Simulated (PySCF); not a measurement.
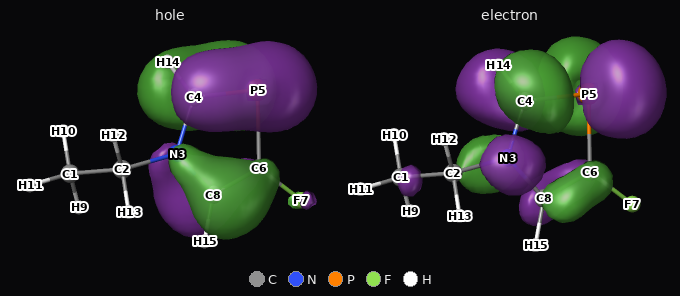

Figure 1: C₅H₇FNP, SMILES `CCn1cpc(F)c1`. Leading natural transition orbital pair of S₁ (full linear response singlet states); the surfaces enclose about 78 % of each orbital's density.

PySCF calculation, BHandHLYP/def2-SVP, gas phase; geometry: GFN2-xTB. No frequency check shows the geometry to be a minimum. GFN2-xTB bond lengths at metals and heavier atoms can be off by up to 0.1 Å and shapes distorted, which carries into these values. Without diffuse functions Rydberg states are missing, so the states' numbers hold for this basis only.

Question: Where does the state lie, and where do hole and electron sit?

Answer: 5.79 eV (214 nm), f = 0.106 (bright); the leading pair carries 91 %; hole on P5 (33 %), C4 (27 %) and C8 (20 %), electron on P5 (36 %), C4 (27 %) and N3 (14 %); their centroids lie 0.3 Å apart. In canonical orbitals it is mainly HOMO → LUMO (86 %). The HOMO–LUMO gap is 8.10 eV.

Time and hardware: the PySCF run behind this (15 atoms in its input) needed 30 min of wall time on one thread of AMD EPYC (Zen 3). The host was shared with other jobs.
